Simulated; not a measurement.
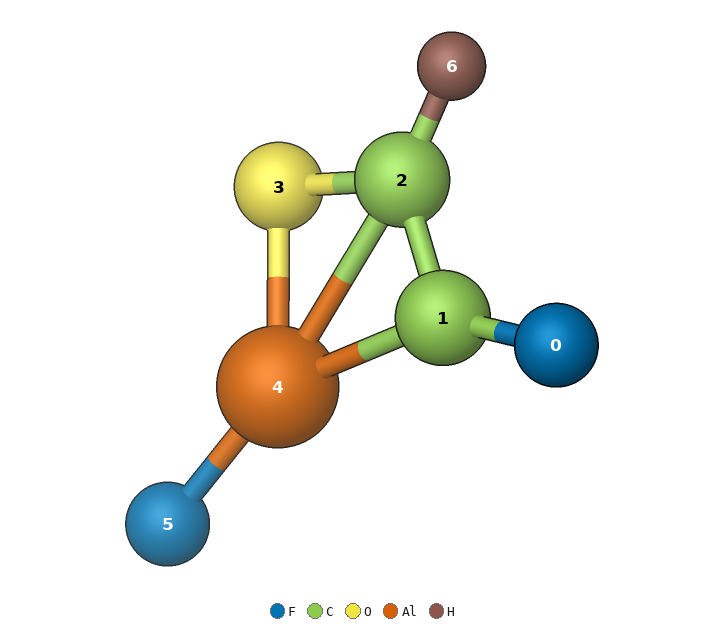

The picture shows the input geometry. Atoms are numbered from 0, in the order of the input.

The calculation was set up as follows.

```yaml
crystal:
  periodic: [false, false, false]
  atoms:
    - {symbol: F, position_ang: [-0.615994, -1.565098, 1.477600]}
    - {symbol: C, position_ang: [-0.302631, -0.610582, 0.608438]}
    - {symbol: C, position_ang: [0.826257, -0.529491, -0.120443]}
    - {symbol: O, position_ang: [0.875271, 0.582642, -0.945309]}
    - {symbol: Al, position_ang: [-0.705693, 0.997866, -0.302874]}
    - {symbol: F, position_ang: [-1.697393, 2.256422, -0.614020]}
    - {symbol: H, position_ang: [1.681481, -1.199758, -0.149093]}
basis:
  gaussian: {orbitals: "6-31G*"}
hamiltonian: {xc: {name: r2SCAN}}
md: {timestep: 0.5 fs, n_steps: 30, ensemble: nve, temperature: 300, initial_velocities: maxwell_boltzmann, seed: 327}
```

Command:

```sh
dft run in.yaml --threads 2 --pin off --events-out ev --progress --plain --max-ram 4352MiB
```

Output (its end):

```
mean field -16163.12859976 eV, -593.9840202792 hartree, gradient 1.6e-5 eV, S^2 0.000000; 1 other end points of the search recorded, 0 dependent functions left out
the calculation of the forces begins
reference -16163.12861342 eV, -593.9840207810 hartree; 26, 26 occupied and 70, 70 virtual orbitals, 957 factors
md step    30: t =    15.00 fs  T =   119.7 K  F+E_penalty+E_count = -16163.12859976 eV  E_kin = 0.077350 eV  conserved = -16163.05124974 eV  (30 SCF iters)
Total energy: -16163.12861342 eV, -593.9840207810 hartree
Atom 0 at    -0.668268    -1.602326     1.484124 Å, force     0.576093     0.866976    -0.479716 eV/Å
Atom 1 at    -0.308360    -0.599865     0.630887 Å, force    -0.217000    -0.325646     0.055664 eV/Å
Atom 2 at     0.840637    -0.484974    -0.083273 Å, force     0.480021    -0.155534    -0.452873 eV/Å
Atom 3 at     0.856770     0.591735    -1.044631 Å, force     0.185351    -0.672020     1.125225 eV/Å
Atom 4 at    -0.658145     1.017967    -0.282009 Å, force    -0.626375    -0.127604    -0.114697 eV/Å
Atom 5 at    -1.706803     2.215758    -0.609252 Å, force    -0.259347     0.463340    -0.028779 eV/Å
Atom 6 at     1.761902    -1.072209    -0.054375 Å, force    -0.138744    -0.049512    -0.104823 eV/Å
Dipole moment:     0.066962     0.045508     0.116074 e Å
```

Self-consistency was reached.

The run behind this (7 atoms in its input) took 47 s on 2 threads of Intel Xeon Platinum 8559C. The host was shared with other jobs. The program was a development build.
